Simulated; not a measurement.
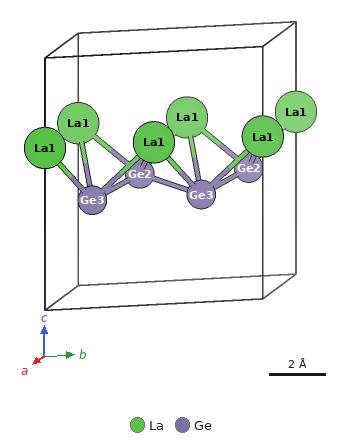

*The input geometry (ball-and-stick view of the 1 × 2 repeat of the cell, with the vacuum cut short, seen slightly off an axis; atoms are numbered from 1 in the order of the input).*

Near neighbours in the crystal (not all of them lie inside the picture): La has 6 Ge at 2.87 to 3.26 Å; Ge has 3 Ge at 2.39 Å and 3 La at 2.87 to 3.26 Å.

## Geometry relaxation of LaGe$_{2}$ (part 1 of 2)

- system: LaGe$_{2}$ (slab, 3 atoms in the cell)
- method: DFT PBE+D3(BJ), scalar-relativistic, plane waves, PAW, no spin polarisation

Figures and captions count atoms from 1; the log counts them from 0 in places.

The input:
```yaml
crystal:
  lattice:
    - [4.0, 0.0, 0.0]
    - [-2.0, 3.4641016151, 0.0]
    - [0.0, 0.0, 30.0]
  atoms:
    - { symbol: La, position: [0.0, 0.0, 0.5666666667] }
    - { symbol: Ge, position: [0.3333333333, 0.6666666667, 0.51] }
    - { symbol: Ge, position: [0.6666666667, 0.3333333333, 0.49] }
  periodic: [true, true, false]
basis:
  ecutwfc: 420
kpoints:
  mp_grid: { grid: [6, 6, 1] }
hamiltonian:
  xc: pbe
  dispersion: d3bj
scf:
  occupations: { method: gaussian, width: 0.1 }
output:
  forces: true
  stress: true
  eigenvalues: true
relax:
  adjacent_minimum: "off"
  f_tol: 0.05
  max_steps: 80
  cell: { stress_2d_tol: 0.02 }
```

Launched with:
```bash
dft run input.yaml --threads 2 --pin off --max-ram 5632MiB --backend cpu --events-out ev --progress --plain --runs-dir out
```

Log:
```
Engine: dft, aarch64-unknown-linux-gnu
Pseudopotentials: kind: paw
Pseudopotential: La, paw, valence charge 11, recommended cutoff 420 eV (normal), La.paw
Pseudopotential: Ge, paw, valence charge 14, recommended cutoff 420 eV (normal), Ge.paw
Functional definition: PBE
  parameter kappa = 0.804
  parameter beta = 0.06672455060314922
  exchange = pbe_x(kappa = kappa, mu = beta*pi^2/3)
  correlation = pbe_c(beta = beta)
Crystal: 3 atoms, lattice volume = 415.692 Å³
Basis set: ecut = 420 eV, 8189 PW (Γ), exchange–correlation on 54×54×432 points (8 copies of the dense FFT grid, shifted against one another)
Bands: 24, of which v1, the nominal top of the filled ones, is band 20 counted from 1 (19 counted from 0)
Symmetry: 6 space group operations
Space group: P3m1 (ITA 156), of the structure as read, at distance tolerance 7.5e-5 Å
k-points: 7 of 36 (time reversal used)
Non-local potential: La, projectors of the file, l = 0: 3, l = 1: 2, l = 2: 2, l = 3: 3
Non-local potential: Ge, projectors of the file, l = 0: 2, l = 1: 2, l = 2: 3, l = 3: 1
PAW form: soft (Blöchl's): semilocal exchange-correlation on the pseudo side does not see the compensation charge
PAW one-centre angular grid: La, 590 points (default); XC on 64 Gauss nodes
PAW one-centre angular grid: Ge, 590 points (default); XC on 64 Gauss nodes
Initial density: superposition of atomic densities (neutral atoms: chi_scale 0, normalization atom), corrected by the library's trained network
Initial wavefunctions: pseudopotential atomic-orbital guess
Functional: x = pbe(κ = 0.804, μ = 0.2195149727645171), c = pbe(β = 0.06672455060314922)
SCF iter   1: F=—  HF=-14840.021368 eV  |F-HF|=—  |Δ(HF+E_count)|=         —  Δρ=2.78e-3  dr2=6.06e-1  ethr=1.77e-3  ⟨swp⟩=9.0  Hψ=991  notcnv=0
preconditioner: auto → LDOS  [insulator: Δε(μ)=0.190 eV  Ē_g=5.503 eV  σ=0.100 eV  W_gap=0.81  n_scr=34 (ndim 8)  ℏωp=6.0 eV  f_vac=0.761  D(μ)=1.65/eV (n_scr^D=8)  ε∞_Penn≈2.2  β→1.0]
SCF iter   2: F=—  HF=-14839.993837 eV  |F-HF|=—  |Δ(HF+E_count)|=   2.75e-2  Δρ=1.98e-3  dr2=2.42e-1  ethr=1.55e-3  ⟨swp⟩=4.1  Hψ=318  notcnv=0
SCF iter   3: F=—  HF=-14839.977378 eV  |F-HF|=—  |Δ(HF+E_count)|=   1.65e-2  Δρ=4.57e-4  dr2=3.56e-3  ethr=6.21e-4  ⟨swp⟩=3.6  Hψ=260  notcnv=0
SCF iter   4: F=—  HF=-14839.977400 eV  |F-HF|=—  |Δ(HF+E_count)|=   2.24e-5  Δρ=1.96e-4  dr2=6.92e-4  ethr=9.12e-6  ⟨swp⟩=3.3  Hψ=302  notcnv=0
SCF iter   5: F=—  HF=-14839.977341 eV  |F-HF|=—  |Δ(HF+E_count)|=   5.96e-5  Δρ=9.97e-5  dr2=1.68e-4  ethr=1.77e-6  ⟨swp⟩=3.6  Hψ=317  notcnv=0
SCF iter   6: F=—  HF=-14839.977331 eV  |F-HF|=—  |Δ(HF+E_count)|=   9.92e-6  Δρ=3.75e-5  dr2=2.83e-5  ethr=4.31e-7  ⟨swp⟩=3.4  Hψ=315  notcnv=0
SCF iter   7: F=—  HF=-14839.977316 eV  |F-HF|=—  |Δ(HF+E_count)|=   1.50e-5  Δρ=1.49e-5  dr2=6.61e-6  ethr=7.25e-8  ⟨swp⟩=3.1  Hψ=326  notcnv=0
SCF iter   8: F=—  HF=-14839.977316 eV  |F-HF|=—  |Δ(HF+E_count)|=   2.42e-7  Δρ=5.01e-6  dr2=2.51e-7  ethr=1.69e-8  ⟨swp⟩=2.9  Hψ=290  notcnv=0
SCF iter   9: F=-14839.977316 eV  HF=-14839.977316 eV  |F-HF|=6.13e-9  |Δ(HF+E_count)|=   1.40e-7  Δρ=1.89e-6  dr2=4.11e-8  ethr=2.56e-10  ⟨swp⟩=13.6  Hψ=1100  notcnv=0
SCF 1 converged in 9 iterations: F = -14839.977316 eV  dr2 = 4.11e-8
  greatest PAW one-centre occupation: 0.998 electrons in one spin orbital (limit 2), on the Ge atom at site 2 (counted from 0), in its partial waves of l = 2
relax step   1: F+E_penalty+E_count = -14839.97731599 eV  Δ(F+E_penalty+E_count) = +0.000e0 eV  max|allowed force component| = 2.126e0 eV/Å  Δτ_max = 0.0000 Å  P = +4.880 N/m  Ω = 415.692 Å³  fix = [c, alpha, beta]  reactions: c +0.000 N/m  (9 SCF iters, dr2 threshold 1.00e-7 eV, accepted)
Crystal: 3 atoms, lattice volume = 420.041 Å³
Basis set: ecut = 420 eV, 8237 PW (Γ), exchange–correlation on 54×54×432 points (8 copies of the dense FFT grid, shifted against one another)
Initial density: handed on by an earlier stage of this run
Initial wavefunctions: those handed on with the density
iter 1 solved again at ethr=1.48e-3 eV; its pass at ethr=3.10e-3 eV (dr2=5.78e-1 eV) is discarded
SCF iter   1: F=—  HF=-14840.507265 eV  |F-HF|=—  |Δ(HF+E_count)|=         —  Δρ=4.92e-3  dr2=5.81e-1  ethr=1.48e-3  ⟨swp⟩=1.4  Hψ=1455  notcnv=0
preconditioner: auto → LDOS  [insulator: Δε(μ)=0.136 eV  Ē_g=5.369 eV  σ=0.100 eV  W_gap=0.57  n_scr=34 (ndim 8)  ℏωp=6.0 eV  f_vac=0.747  D(μ)=0.99/eV (n_scr^D=6)  ε∞_Penn≈2.3  β→1.0]
SCF iter   2: F=—  HF=-14840.463301 eV  |F-HF|=—  |Δ(HF+E_count)|=   4.40e-2  Δρ=3.57e-3  dr2=1.77e-1  ethr=1.48e-3  ⟨swp⟩=6.3  Hψ=389  notcnv=0
SCF iter   3: F=—  HF=-14840.434263 eV  |F-HF|=—  |Δ(HF+E_count)|=   2.90e-2  Δρ=9.80e-4  dr2=2.85e-2  ethr=4.54e-4  ⟨swp⟩=4.9  Hψ=372  notcnv=0
SCF iter   4: F=—  HF=-14840.430371 eV  |F-HF|=—  |Δ(HF+E_count)|=   3.89e-3  Δρ=3.18e-4  dr2=1.33e-3  ethr=7.30e-5  ⟨swp⟩=3.0  Hψ=282  notcnv=0
SCF iter   5: F=—  HF=-14840.430372 eV  |F-HF|=—  |Δ(HF+E_count)|=   5.74e-7  Δρ=1.22e-4  dr2=3.22e-4  ethr=3.42e-6  ⟨swp⟩=3.1  Hψ=319  notcnv=0
SCF iter   6: F=—  HF=-14840.430392 eV  |F-HF|=—  |Δ(HF+E_count)|=   1.98e-5  Δρ=4.92e-5  dr2=2.05e-5  ethr=8.25e-7  ⟨swp⟩=2.9  Hψ=244  notcnv=0
SCF iter   7: F=—  HF=-14840.430374 eV  |F-HF|=—  |Δ(HF+E_count)|=   1.78e-5  Δρ=1.31e-5  dr2=1.61e-6  ethr=5.25e-8  ⟨swp⟩=3.0  Hψ=301  notcnv=0
SCF iter   8: F=-14840.430375 eV  HF=-14840.430375 eV  |F-HF|=7.42e-8  |Δ(HF+E_count)|=   6.49e-7  Δρ=3.41e-6  dr2=1.85e-7  ethr=7.69e-10  ⟨swp⟩=18.6  Hψ=1213  notcnv=0
SCF 2 converged in 8 iterations: F = -14840.430375 eV  dr2 = 1.85e-7
relax step   2: F+E_penalty+E_count = -14840.43037456 eV  Δ(F+E_penalty+E_count) = -4.531e-1 eV  max|allowed force component| = 1.017e0 eV/Å  Δτ_max = 0.1950 Å  P = +1.237 N/m  Ω = 420.041 Å³  energy of the carried Pulay correction = -9.566e-5 eV  fix = [c, alpha, beta]  reactions: c +0.000 N/m  (8 SCF iters, dr2 threshold 3.00e-7 eV, accepted)
Crystal: 3 atoms, lattice volume = 416.023 Å³
Basis set: ecut = 420 eV, 8213 PW (Γ), exchange–correlation on 54×54×432 points (8 copies of the dense FFT grid, shifted against one another)
iter 1 solved again at ethr=3.28e-4 eV; its pass at ethr=3.10e-3 eV (dr2=1.28e-1 eV) is discarded
SCF iter   1: F=—  HF=-14840.625725 eV  |F-HF|=—  |Δ(HF+E_count)|=         —  Δρ=3.42e-3  dr2=1.27e-1  ethr=3.28e-4  ⟨swp⟩=2.4  Hψ=1417  notcnv=0
preconditioner: auto → LDOS  [insulator: Δε(μ)=0.302 eV  Ē_g=5.088 eV  σ=0.100 eV  W_gap=0.69  n_scr=34 (ndim 8)  ℏωp=6.0 eV  f_vac=0.741  D(μ)=1.20/eV (n_scr^D=6)  ε∞_Penn≈2.4  β→1.0]
SCF iter   2: F=—  HF=-14840.628567 eV  |F-HF|=—  |Δ(HF+E_count)|=   2.84e-3  Δρ=1.71e-3  dr2=1.82e-1  ethr=3.25e-4  ⟨swp⟩=3.4  Hψ=295  notcnv=0
SCF iter   3: F=—  HF=-14840.618944 eV  |F-HF|=—  |Δ(HF+E_count)|=   9.62e-3  Δρ=9.80e-4  dr2=6.15e-2  ethr=3.25e-4  ⟨swp⟩=3.7  Hψ=316  notcnv=0
SCF iter   4: F=—  HF=-14840.614596 eV  |F-HF|=—  |Δ(HF+E_count)|=   4.35e-3  Δρ=2.36e-4  dr2=1.65e-3  ethr=1.58e-4  ⟨swp⟩=3.0  Hψ=240  notcnv=0
SCF iter   5: F=—  HF=-14840.614189 eV  |F-HF|=—  |Δ(HF+E_count)|=   4.07e-4  Δρ=9.11e-5  dr2=3.41e-4  ethr=4.23e-6  ⟨swp⟩=3.1  Hψ=334  notcnv=0
SCF iter   6: F=—  HF=-14840.614183 eV  |F-HF|=—  |Δ(HF+E_count)|=   6.29e-6  Δρ=2.22e-5  dr2=7.99e-6  ethr=8.75e-7  ⟨swp⟩=2.9  Hψ=204  notcnv=0
SCF iter   7: F=—  HF=-14840.614145 eV  |F-HF|=—  |Δ(HF+E_count)|=   3.78e-5  Δρ=9.42e-6  dr2=4.93e-7  ethr=2.05e-8  ⟨swp⟩=3.6  Hψ=361  notcnv=0
SCF iter   8: F=—  HF=-14840.614145 eV  |F-HF|=—  |Δ(HF+E_count)|=   3.44e-7  Δρ=8.12e-6  dr2=3.51e-7  ethr=7.69e-10  ⟨swp⟩=23.1  Hψ=1283  notcnv=0
SCF iter   9: F=-14840.614145 eV  HF=-14840.614145 eV  |F-HF|=2.17e-8  |Δ(HF+E_count)|=   1.78e-7  Δρ=2.29e-6  dr2=3.34e-8  ethr=7.69e-10  ⟨swp⟩=8.1  Hψ=774  notcnv=0
SCF 3 converged in 9 iterations: F = -14840.614145 eV  dr2 = 3.34e-8
relax step   3: F+E_penalty+E_count = -14840.61414529 eV  Δ(F+E_penalty+E_count) = -1.838e-1 eV  max|allowed force component| = 3.431e-1 eV/Å  Δτ_max = 0.1947 Å  P = +0.201 N/m  Ω = 416.023 Å³  energy of the carried Pulay correction = -7.301e-6 eV  fix = [c, alpha, beta]  reactions: c +0.000 N/m  (9 SCF iters, dr2 threshold 3.00e-7 eV, accepted)
Crystal: 3 atoms, lattice volume = 419.382 Å³
iter 1 solved again at ethr=1.57e-5 eV; its pass at ethr=3.10e-3 eV (dr2=6.11e-3 eV) is discarded
SCF iter   1: F=—  HF=-14840.627795 eV  |F-HF|=—  |Δ(HF+E_count)|=         —  Δρ=1.06e-3  dr2=7.45e-3  ethr=1.57e-5  ⟨swp⟩=4.1  Hψ=1324  notcnv=0
preconditioner: auto → LDOS  [insulator: Δε(μ)=0.252 eV  Ē_g=5.088 eV  σ=0.100 eV  W_gap=0.70  n_scr=34 (ndim 8)  ℏωp=6.0 eV  f_vac=0.742  D(μ)=1.25/eV (n_scr^D=6)  ε∞_Penn≈2.4  β→1.0]
SCF iter   2: F=—  HF=-14840.630599 eV  |F-HF|=—  |Δ(HF+E_count)|=   2.80e-3  Δρ=9.43e-4  dr2=4.19e-2  ethr=1.57e-5  ⟨swp⟩=3.6  Hψ=342  notcnv=0  recentre
SCF iter   3: F=—  HF=-14840.626815 eV  |F-HF|=—  |Δ(HF+E_count)|=   3.78e-3  Δρ=4.24e-4  dr2=2.28e-3  ethr=1.57e-5  ⟨swp⟩=4.6  Hψ=418  notcnv=0
SCF iter   4: F=—  HF=-14840.626631 eV  |F-HF|=—  |Δ(HF+E_count)|=   1.84e-4  Δρ=7.26e-5  dr2=9.18e-5  ethr=5.84e-6  ⟨swp⟩=2.7  Hψ=211  notcnv=0
SCF iter   5: F=—  HF=-14840.626601 eV  |F-HF|=—  |Δ(HF+E_count)|=   2.96e-5  Δρ=2.13e-5  dr2=1.57e-5  ethr=2.35e-7  ⟨swp⟩=3.7  Hψ=342  notcnv=0
SCF iter   6: F=—  HF=-14840.626602 eV  |F-HF|=—  |Δ(HF+E_count)|=   4.98e-7  Δρ=9.71e-6  dr2=3.04e-6  ethr=4.03e-8  ⟨swp⟩=2.4  Hψ=211  notcnv=0
SCF iter   7: F=—  HF=-14840.626602 eV  |F-HF|=—  |Δ(HF+E_count)|=   2.73e-7  Δρ=4.91e-6  dr2=4.82e-7  ethr=7.78e-9  ⟨swp⟩=2.9  Hψ=242  notcnv=0
SCF iter   8: F=-14840.626602 eV  HF=-14840.626602 eV  |F-HF|=8.28e-8  |Δ(HF+E_count)|=   2.01e-8  Δρ=2.33e-6  dr2=1.12e-7  ethr=7.69e-10  ⟨swp⟩=17.7  Hψ=1054  notcnv=0
SCF 4 converged in 8 iterations: F = -14840.626602 eV  dr2 = 1.12e-7
relax step   4: F+E_penalty+E_count = -14840.62660217 eV  Δ(F+E_penalty+E_count) = -1.246e-2 eV  max|allowed force component| = 1.030e-1 eV/Å  Δτ_max = 0.0442 Å  P = +0.060 N/m  Ω = 419.382 Å³  energy of the carried Pulay correction = -8.121e-5 eV  fix = [c, alpha, beta]  reactions: c +0.000 N/m  (8 SCF iters, dr2 threshold 3.00e-7 eV, accepted)
Crystal: 3 atoms, lattice volume = 422.618 Å³
Basis set: ecut = 420 eV, 8321 PW (Γ), exchange–correlation on 54×54×432 points (8 copies of the dense FFT grid, shifted against one another)
iter 1 solved again at ethr=8.65e-6 eV; its pass at ethr=3.10e-3 eV (dr2=3.37e-3 eV) is discarded
SCF iter   1: F=—  HF=-14840.628950 eV  |F-HF|=—  |Δ(HF+E_count)|=         —  Δρ=4.70e-4  dr2=3.32e-3  ethr=8.65e-6  ⟨swp⟩=4.9  Hψ=1318  notcnv=0
preconditioner: auto → LDOS  [insulator: Δε(μ)=0.269 eV  Ē_g=5.121 eV  σ=0.100 eV  W_gap=0.67  n_scr=34 (ndim 8)  ℏωp=6.0 eV  f_vac=0.744  D(μ)=1.20/eV (n_scr^D=6)  ε∞_Penn≈2.4  β→1.0]
SCF iter   2: F=—  HF=-14840.628906 eV  |F-HF|=—  |Δ(HF+E_count)|=   4.44e-5  Δρ=2.95e-4  dr2=4.32e-3  ethr=8.52e-6  ⟨swp⟩=3.4  Hψ=275  notcnv=0
SCF iter   3: F=—  HF=-14840.628650 eV  |F-HF|=—  |Δ(HF+E_count)|=   2.56e-4  Δρ=1.27e-4  dr2=1.10e-3  ethr=8.52e-6  ⟨swp⟩=2.1  Hψ=199  notcnv=0
SCF iter   4: F=—  HF=-14840.628568 eV  |F-HF|=—  |Δ(HF+E_count)|=   8.16e-5  Δρ=3.24e-5  dr2=1.26e-5  ethr=2.83e-6  ⟨swp⟩=3.0  Hψ=230  notcnv=0
SCF iter   5: F=—  HF=-14840.628542 eV  |F-HF|=—  |Δ(HF+E_count)|=   2.64e-5  Δρ=1.29e-5  dr2=4.15e-6  ethr=3.23e-8  ⟨swp⟩=3.3  Hψ=295  notcnv=0
SCF iter   6: F=—  HF=-14840.628543 eV  |F-HF|=—  |Δ(HF+E_count)|=   7.76e-7  Δρ=4.40e-6  dr2=5.60e-7  ethr=1.06e-8  ⟨swp⟩=2.7  Hψ=211  notcnv=0
SCF iter   7: F=-14840.628543 eV  HF=-14840.628543 eV  |F-HF|=7.62e-9  |Δ(HF+E_count)|=   5.58e-8  Δρ=2.01e-6  dr2=8.48e-8  ethr=7.69e-10  ⟨swp⟩=15.3  Hψ=1000  notcnv=0
SCF 5 converged in 7 iterations: F = -14840.628543 eV  dr2 = 8.48e-8
relax step   5: F+E_penalty+E_count = -14840.62854261 eV  Δ(F+E_penalty+E_count) = -1.940e-3 eV  max|allowed force component| = 5.251e-3 eV/Å  Δτ_max = 0.0218 Å  P = -0.023 N/m  Ω = 422.618 Å³  energy of the carried Pulay correction = -1.519e-4 eV  fix = [c, alpha, beta]  reactions: c -0.000 N/m  (7 SCF iters, dr2 threshold 3.00e-7 eV, accepted)
Crystal: 3 atoms, lattice volume = 422.350 Å³
Basis set: ecut = 420 eV, 8285 PW (Γ), exchange–correlation on 54×54×432 points (8 copies of the dense FFT grid, shifted against one another)
iter 1 solved again at ethr=4.77e-8 eV; its pass at ethr=3.10e-3 eV (dr2=1.86e-5 eV) is discarded
SCF iter   1: F=—  HF=-14840.628593 eV  |F-HF|=—  |Δ(HF+E_count)|=         —  Δρ=2.72e-5  dr2=1.99e-5  ethr=4.77e-8  ⟨swp⟩=4.0  Hψ=1290  notcnv=0
preconditioner: auto → LDOS  [insulator: Δε(μ)=0.274 eV  Ē_g=5.117 eV  σ=0.100 eV  W_gap=0.67  n_scr=34 (ndim 8)  ℏωp=6.0 eV  f_vac=0.743  D(μ)=1.20/eV (n_scr^D=6)  ε∞_Penn≈2.4  β→1.0]
SCF iter   2: F=—  HF=-14840.628521 eV  |F-HF|=—  |Δ(HF+E_count)|=   7.11e-5  Δρ=3.77e-5  dr2=1.02e-4  ethr=4.77e-8  ⟨swp⟩=3.6  Hψ=297  notcnv=0
SCF iter   3: F=—  HF=-14840.628516 eV  |F-HF|=—  |Δ(HF+E_count)|=   5.69e-6  Δρ=8.08e-6  dr2=2.80e-6  ethr=4.77e-8  ⟨swp⟩=3.1  Hψ=260  notcnv=0
SCF iter   4: F=—  HF=-14840.628560 eV  |F-HF|=—  |Δ(HF+E_count)|=   4.44e-5  Δρ=1.96e-6  dr2=6.28e-8  ethr=7.17e-9  ⟨swp⟩=3.0  Hψ=232  notcnv=0
SCF iter   5: F=—  HF=-14840.628560 eV  |F-HF|=—  |Δ(HF+E_count)|=   1.99e-9  Δρ=5.40e-7  dr2=3.95e-9  ethr=1.61e-10  ⟨swp⟩=3.3  Hψ=321  notcnv=0
SCF iter   6: F=-14840.628560 eV  HF=-14840.628560 eV  |F-HF|=6.17e-10  |Δ(HF+E_count)|=   4.48e-9  Δρ=1.98e-7  dr2=5.49e-10  ethr=2.30e-12  ⟨swp⟩=9.6  Hψ=958  notcnv=0
SCF 6 converged in 6 iterations: F = -14840.628560 eV  dr2 = 5.49e-10
relax step   6: F+E_penalty+E_count = -14840.62856016 eV  Δ(F+E_penalty+E_count) = -1.755e-5 eV  max|allowed force component| = 1.580e-3 eV/Å  Δτ_max = 0.0012 Å  P = -0.008 N/m  Ω = 422.350 Å³  energy of the carried Pulay correction = -1.460e-4 eV  fix = [c, alpha, beta]  reactions: c -0.000 N/m  (6 SCF iters, dr2 threshold 8.99e-10 eV, accepted)
Initial wavefunctions: pseudopotential atomic-orbital guess (no wavefunctions were taken with the density)
iter 1 solved again at ethr=2.39e-6 eV; its pass at ethr=3.10e-3 eV (dr2=9.34e-4 eV) is discarded
```

Time and hardware: the PBE+D3(BJ) cell relaxation behind this (3 atoms in its input) needed 36 s (wall time) on 2 threads of Arm Neoverse V1, with a peak memory of 0.58 GiB. The host was shared, so the time is rough. The program was a development build.
